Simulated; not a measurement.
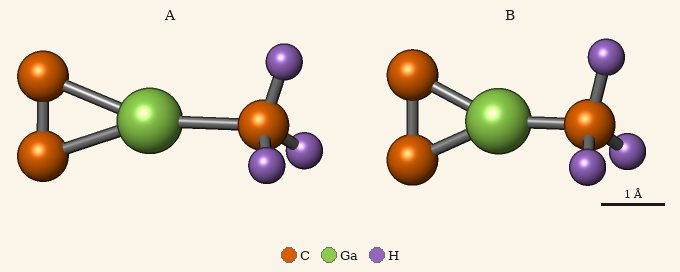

Two geometries of C$_{3}$H$_{3}$Ga, drawn at one scale. One is the start of a relaxation, the other its converged end. The picture is a ball-and-stick view, seen at a tilt.

The calculation used RKS PBE-D4/def2-SVP. Settings: force threshold 0.03 eV/Å; at most 250 steps.

Question: Which of the two is the end point?

Answer: Structure A is the relaxed one. The largest moves after the best rigid fit, 0.51 Å, are those of C atoms. Largest moves by element: C 0.51 Å, H 0.32 Å, Ga 0.15 Å. Among the contacts that change: C–Ga 1.560 → 1.943 Å, C–Ga 1.623 → 1.938 Å, C–C 1.374 → 1.293 Å, C–H 1.148 → 1.107 Å. Bond angles that change, for instance: C–Ga–C 50.1° → 39.0°, Ga–C–C 65.0° → 70.6°, C–Ga–C 155.2° → 160.8°. After 5 geometry steps the energy has fallen by 497.5 kJ/mol. Largest force component: 12 eV/Å at the start, 0.0027 eV/Å at the end. Cost: 13 s on 2 threads of Intel Xeon Platinum 8259CL @ 2.50GHz, on a shared host.
